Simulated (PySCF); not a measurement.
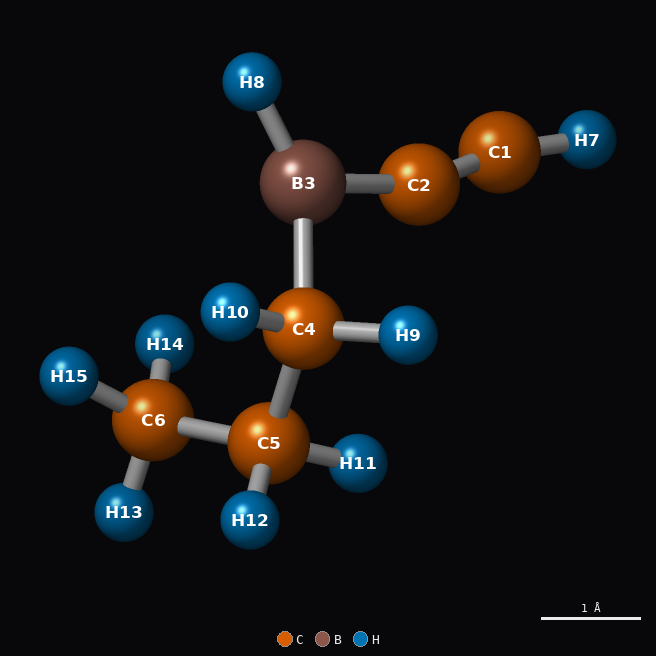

Geometry: a frame of a GFN2-xTB molecular-dynamics simulation, not a minimum.

> What is the geometry at B3?

B3 has 3 neighbours (C2 at 1.54, C4 at 1.59, H8 at 1.20 Å); the arrangement is trigonal planar.

> How are the neighbours of atom 5 arranged?

C5 has 4 neighbours (C4 at 1.51, C6 at 1.53, H11 at 1.11, H12 at 1.13 Å); the arrangement is tetrahedral.

> Describe the coordination of atom 4.

C4 has 4 neighbours (B3 at 1.59, C5 at 1.51, H9 at 1.24, H10 at 1.12 Å); the arrangement is tetrahedral.

> What is the dihedral angle C2–B3–C4–C5?

67° in size, that is gauche.

Run time: the PBE0/pcSseg-1 NMR shielding run behind this (15 atoms in its input) took 39 s of wall time on one thread (processor not recorded).
